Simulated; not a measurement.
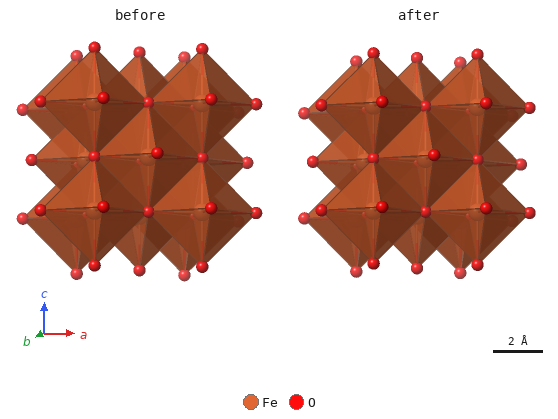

The structure of a crystal of FeO (a generated structure, set up in Fm-3m) before (left) and after (right) a relaxation, at one scale.

A polyhedral model of the conventional cell (4 times the calculation's cell), seen from a free direction. Lengths and directions refer to the drawn axes.

Case: cell and atoms relaxed from a first guess.

Level of theory: DFT, PBE, PAW with the program's default frozen-core files, scalar-relativistic. Settings: plane-wave cutoff 420 eV; k-point mesh 16 × 16 × 16; occupations fermi dirac; smearing width 0.08 eV; collinear spin; cell and atoms relaxed; force threshold 0.005 eV/Å; at most 80 steps.

Summarise the run.

After 4 accepted moves (6 points after the start) the energy has fallen by 0.117 eV per cell of the calculation. All forces vanish by symmetry, so only the cell relaxes. Pressure: −15.27 GPa at the start and −0.01 GPa at the end. At 2 points the geometry stayed and the basis and grid were re-selected for the new cell (energy shift of 5.6 meV per cell of the calculation at most each time). The atoms keep their places relative to the cell (all moves are under 0.005 Å). Cell: a = b = c 4.465 → 4.310 Å (−3.5 %). Volume −10.0 %. Among the contacts that change: Fe–O 2.232 → 2.155 Å. The space group stays Fm-3m (No. 225). The run took about 50 core-seconds on a shared host.
